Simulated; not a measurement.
Geometry relaxation, with input and output: SiNH2

- system: SiNH2, multiplicity 2
- method: B3LYP/def2-SVP, UKS

Figures and captions count atoms from 1; the log counts them from 0 in places.

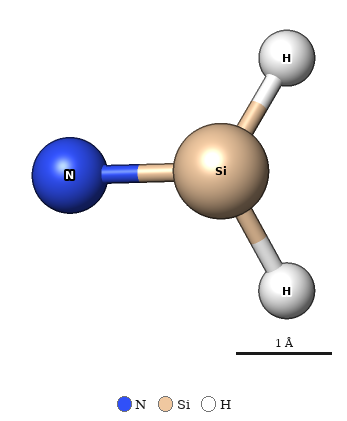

The input geometry (ball-and-stick view, seen at an oblique angle). Bond lengths as drawn: H–Si 1.49 Å and N–Si 1.71 Å.

The input
```yaml
crystal:
  periodic: [false, false, false]
  atoms:
    - {symbol: "N", position_ang: [0.216300, -0.284900, 0.279200]}
    - {symbol: Si, position_ang: [-0.683300, 0.591600, -0.875300]}
    - {symbol: H, position_ang: [0.261300, 1.214200, -1.839100]}
    - {symbol: H, position_ang: [-1.490500, 1.618700, -0.166800]}
basis:
  gaussian: {orbitals: def2-SVP}
hamiltonian: {xc: {name: B3LYP}}
total_charge: 0
magnetization: {spin_polarized: true, initial_magnetization: 1}
relax: {}
```

Run on 1 thread of Arm Neoverse V2, 112 GiB of memory available, shared host.

Run as:
```bash
dft run in.yaml --threads 1 --pin off --max-ram 3480MiB --events-out events.jsonl --progress --plain --runs-dir runs
```

The program's output
```
The last accepted step is kept in runs//last_step.txt (removed where the run ends without a failure and the disk answers)
Functional definition: B3LYP
  name "B3LYP"
  parameter a0 = 0.2
  parameter ax = 0.72
  parameter ac = 0.81
  exchange = (1 - a0 - ax)*slater_x + ax*b88_x + a0*exact_x
  correlation = (1 - ac)*vwn_rpa_c + ac*lyp_c
441 factors; integrals over basis functions are off by at most 1.4e-4 eV
mean field evaluation 1: about -9385.3986 eV, gradient 3.6e1 eV
mean field evaluation 2: about -9317.7757 eV, gradient 9.4e1 eV
mean field evaluation 4: about -9392.7270 eV, gradient 6.1e0 eV
mean field evaluation 8: about -9393.0070 eV, gradient 4.2e-1 eV
mean field evaluation 16: about -9393.0507 eV, gradient 4.7e-3 eV
mean field evaluation 32: about -9392.8660 eV, gradient 5.3e-1 eV
mean field -9393.05067181 eV, -345.1882453508 hartree, gradient 4.4e-5 eV, S^2 0.993921; 2 other end points of the search recorded, 0 dependent functions left out
the calculation of the forces begins
reference -9393.05085393 eV, -345.1882520433 hartree; 12, 11 occupied and 30, 31 virtual orbitals, 441 factors
relax step   1: F+E_penalty+E_count = -9393.05067181 eV  Δ(F+E_penalty+E_count) = +0.000e0 eV  max|allowed force component| = 1.220e0 eV/Å  Δτ_max = 0.0000 Å  (55 SCF iters, accepted)
these checks for a lower state are left out or cut short: starts, cluster_reference, orbital_swaps, neighbouring_geometries, increment
441 factors; integrals over basis functions are off by at most 1.3e-4 eV
mean field -9393.33355532 eV, -345.1986411279 hartree, gradient 1.4e-5 eV, S^2 0.852828; 0 other end points of the search recorded, 0 dependent functions left out
the calculation of the forces begins
reference -9393.33373739 eV, -345.1986478189 hartree; 12, 11 occupied and 30, 31 virtual orbitals, 441 factors
relax step   2: F+E_penalty+E_count = -9393.33355532 eV  Δ(F+E_penalty+E_count) = -2.829e-1 eV  max|allowed force component| = 1.469e0 eV/Å  Δτ_max = 0.1944 Å  (42 SCF iters, accepted)
these checks for a lower state are left out or cut short: starts, cluster_reference, orbital_swaps, neighbouring_geometries, increment
441 factors; integrals over basis functions are off by at most 1.4e-4 eV
mean field -9393.47024280 eV, -345.2036643000 hartree, gradient 1.5e-5 eV, S^2 0.771487; 0 other end points of the search recorded, 0 dependent functions left out
the calculation of the forces begins
reference -9393.47042825 eV, -345.2036711151 hartree; 12, 11 occupied and 30, 31 virtual orbitals, 441 factors
relax step   3: F+E_penalty+E_count = -9393.47024280 eV  Δ(F+E_penalty+E_count) = -1.367e-1 eV  max|allowed force component| = 1.997e0 eV/Å  Δτ_max = 0.1999 Å  (40 SCF iters, accepted)
these checks for a lower state are left out or cut short: starts, cluster_reference, orbital_swaps, neighbouring_geometries, increment
441 factors; integrals over basis functions are off by at most 1.4e-4 eV
mean field -9393.52657855 eV, -345.2057346007 hartree, gradient 1.1e-5 eV, S^2 0.784271; 0 other end points of the search recorded, 0 dependent functions left out
the calculation of the forces begins
reference -9393.52676428 eV, -345.2057414261 hartree; 12, 11 occupied and 30, 31 virtual orbitals, 441 factors
relax step   4: F+E_penalty+E_count = -9393.52657855 eV  Δ(F+E_penalty+E_count) = -5.634e-2 eV  max|allowed force component| = 4.376e-1 eV/Å  Δτ_max = 0.1179 Å  (38 SCF iters, accepted)
these checks for a lower state are left out or cut short: starts, cluster_reference, orbital_swaps, neighbouring_geometries, increment
441 factors; integrals over basis functions are off by at most 1.3e-4 eV
mean field evaluation 64: about -9393.5527 eV, gradient 1.4e-5 eV
mean field -9393.55269196 eV, -345.2066942508 hartree, gradient 1.4e-5 eV, S^2 0.780149; 0 other end points of the search recorded, 0 dependent functions left out
the calculation of the forces begins
reference -9393.55287720 eV, -345.2067010584 hartree; 12, 11 occupied and 30, 31 virtual orbitals, 441 factors
relax step   5: F+E_penalty+E_count = -9393.55269196 eV  Δ(F+E_penalty+E_count) = -2.611e-2 eV  max|allowed force component| = 7.023e-2 eV/Å  Δτ_max = 0.0668 Å  (36 SCF iters, accepted)
these checks for a lower state are left out or cut short: starts, cluster_reference, orbital_swaps, neighbouring_geometries, increment
441 factors; integrals over basis functions are off by at most 1.3e-4 eV
mean field -9393.55316086 eV, -345.2067114825 hartree, gradient 1.6e-5 eV, S^2 0.780403; 0 other end points of the search recorded, 0 dependent functions left out
the calculation of the forces begins
reference -9393.55334611 eV, -345.2067182903 hartree; 12, 11 occupied and 30, 31 virtual orbitals, 441 factors
relax step   6: F+E_penalty+E_count = -9393.55316086 eV  Δ(F+E_penalty+E_count) = -4.689e-4 eV  max|allowed force component| = 2.123e-2 eV/Å  Δτ_max = 0.0051 Å  (32 SCF iters, accepted)
these checks for a lower state are left out or cut short: starts, cluster_reference, orbital_swaps, neighbouring_geometries, increment
441 factors; integrals over basis functions are off by at most 1.3e-4 eV
mean field -9393.55318046 eV, -345.2067122028 hartree, gradient 2.6e-5 eV, S^2 0.780258; 0 other end points of the search recorded, 0 dependent functions left out
the calculation of the forces begins
reference -9393.55336570 eV, -345.2067190104 hartree; 12, 11 occupied and 30, 31 virtual orbitals, 441 factors
relax step   7: F+E_penalty+E_count = -9393.55318046 eV  Δ(F+E_penalty+E_count) = -1.960e-5 eV  max|allowed force component| = 8.743e-4 eV/Å  Δτ_max = 0.0012 Å  (26 SCF iters, accepted)
```

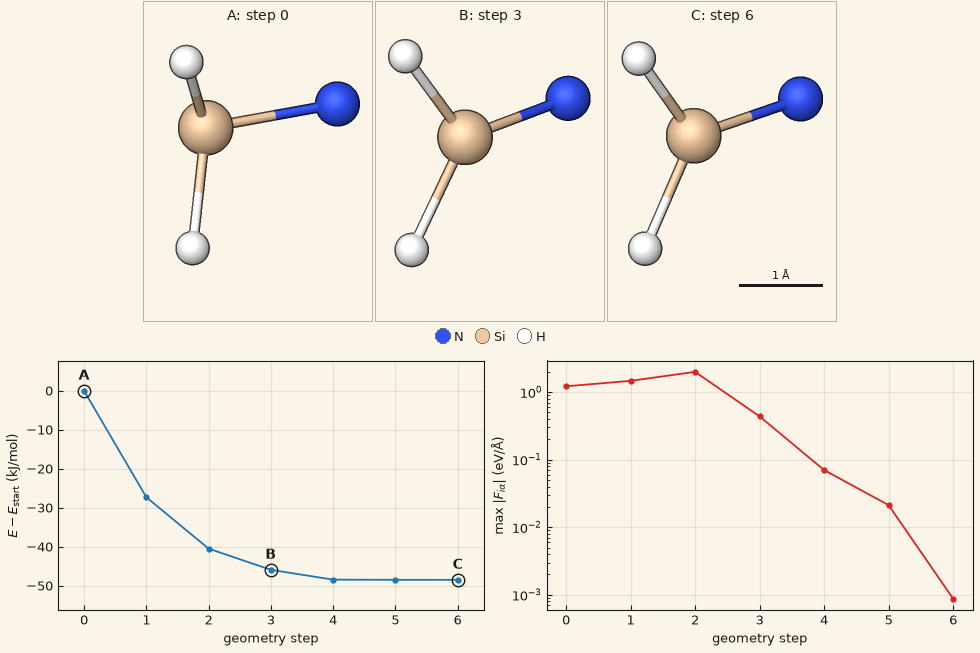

Frames of the relaxation (ball-and-stick view, seen at a tilt) above the curves, on which the letters mark them (the first geometry is step 0 here and step 1 in the log).

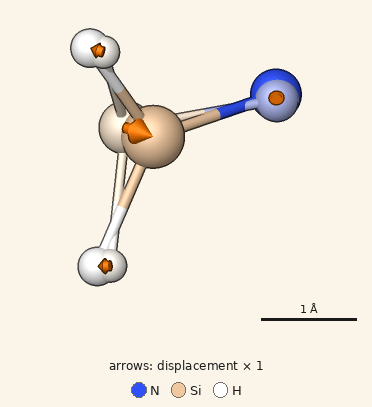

Start (faint) and end (solid) with the displacements as orange arrows, at true length (ball-and-stick view, seen at a tilt). The two geometries are laid on each other by the best rigid fit. The largest move after the best rigid fit is that of Si2, 0.39 Å. By element the largest moves are Si 0.39 Å, N 0.15 Å, H 0.15 Å. Among the contacts that change: N1–Si2 1.706 → 1.650 Å. Among the angles that change: N1–Si2–H3 108.6° → 122.5°, H3–Si2–H4 111.4° → 115.0°. Over 6 geometry steps the energy falls by 48.5 kJ/mol. The largest force component goes from 1.2 to 0.00087 eV/Å. (Atoms are counted from 1 in the order of the input.)

```
441 factors; integrals over basis functions are off by at most 1.3e-4 eV
mean field -9393.55318046 eV, -345.2067122028 hartree, gradient 2.6e-5 eV, S^2 0.780258; 1 other end points of the search recorded, 0 dependent functions left out
the calculation of the forces begins
reference -9393.55336570 eV, -345.2067190104 hartree; 12, 11 occupied and 30, 31 virtual orbitals, 441 factors
Total energy: -9393.55336570 eV, -345.2067190104 hartree
Atom 0 at     0.169503    -0.434753     0.266369 Å, force     0.000333    -0.000511     0.000471 eV/Å
Atom 1 at    -0.428761     0.794695    -0.657805 Å, force    -0.000645     0.000801    -0.000874 eV/Å
Atom 2 at     0.176126     1.183230    -1.959245 Å, force     0.000715    -0.000276    -0.000330 eV/Å
Atom 3 at    -1.613069     1.596429    -0.251320 Å, force    -0.000403    -0.000015     0.000733 eV/Å
Dipole moment:    -0.232818     0.478467    -0.359653 e Å
```

Trajectory as extended XYZ (Å, eV, eV/Å), 7 frames, from step=1 to step=7
```
4
Properties=species:S:1:pos:R:3:forces:R:3 step=1 energy=-9393.05067
N     0.2163   -0.2849    0.2792   -0.4864  -0.1843  -0.4651
Si   -0.6833    0.5916   -0.8753    1.2201   0.3594   1.1890
H     0.2613    1.2142   -1.8391   -0.1998  -0.1267  -0.5212
H    -1.4905    1.6187   -0.1668   -0.5339  -0.0484  -0.2026
4
Properties=species:S:1:pos:R:3:forces:R:3 step=2 energy=-9393.33355
N     0.2082   -0.3798    0.2937   -0.8979   0.8779  -1.1532
Si   -0.5655    0.7148   -0.7818    1.2846  -0.5120   1.4694
H     0.2716    1.1850   -1.9553   -0.5731  -0.0954   0.2045
H    -1.6105    1.6196   -0.1586    0.1864  -0.2705  -0.5207
4
Properties=species:S:1:pos:R:3:forces:R:3 step=3 energy=-9393.47024
N     0.1855   -0.4477    0.2862    0.5044  -1.0768   0.7889
Si   -0.4266    0.7234   -0.6383   -0.7987   1.9971  -1.3199
H     0.1403    1.2315   -1.9533    0.0118  -0.4289   0.3947
H    -1.5953    1.6323   -0.2966    0.2825  -0.4914   0.1363
4
Properties=species:S:1:pos:R:3:forces:R:3 step=4 energy=-9393.52658
N     0.1581   -0.4552    0.2593   -0.0287   0.2815  -0.0983
Si   -0.3902    0.8350   -0.6271   -0.2757  -0.1392  -0.2551
H     0.1800    1.1693   -1.9878   -0.1211  -0.0081   0.4376
H    -1.6441    1.5905   -0.2464    0.4255  -0.1343  -0.0842
4
Properties=species:S:1:pos:R:3:forces:R:3 step=5 energy=-9393.55269
N     0.1721   -0.4378    0.2698   -0.0135   0.0179  -0.0185
Si   -0.4290    0.7893   -0.6567   -0.0194   0.0702  -0.0374
H     0.1736    1.1877   -1.9602   -0.0086  -0.0383   0.0518
H    -1.6129    1.6003   -0.2548    0.0414  -0.0498   0.0041
4
Properties=species:S:1:pos:R:3:forces:R:3 step=6 energy=-9393.55316
N     0.1700   -0.4356    0.2671   -0.0104   0.0212  -0.0160
Si   -0.4286    0.7943   -0.6576    0.0062  -0.0126   0.0096
H     0.1754    1.1840   -1.9593    0.0026  -0.0044   0.0027
H    -1.6129    1.5970   -0.2522    0.0015  -0.0042   0.0038
4
Properties=species:S:1:pos:R:3:forces:R:3 step=7 energy=-9393.55318
N     0.1695   -0.4348    0.2664    0.0003  -0.0005   0.0005
Si   -0.4288    0.7947   -0.6578   -0.0006   0.0008  -0.0009
H     0.1761    1.1832   -1.9592    0.0007  -0.0003  -0.0003
H    -1.6131    1.5964   -0.2513   -0.0004   0.0000   0.0007
```

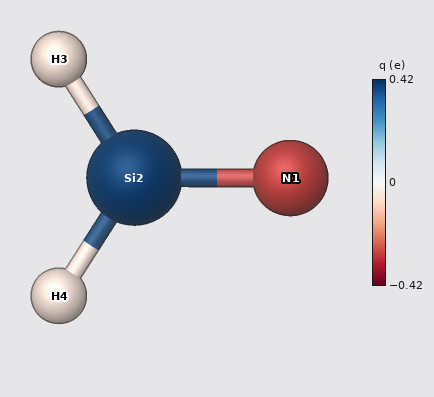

Mulliken charges, as the colour of each atom (ball-and-stick view, seen on its broad side; atoms are numbered from 1 in the order of the input). By element: N −0.29, Si +0.40 and H −0.06 e.

Results in brief

| quantity | value |
| --- | --- |
| outcome | converged |
| total energy | −345.206719 hartree |
| basis functions | 42 |
| largest force | 0.001 eV/Å |
| ⟨S²⟩ | 0.780 |
| SCF solution under orbital rotations | stable |
| dipole moment | 3.08 D |
| wall time | 9.9 s |
| peak memory | 0.11 GiB |
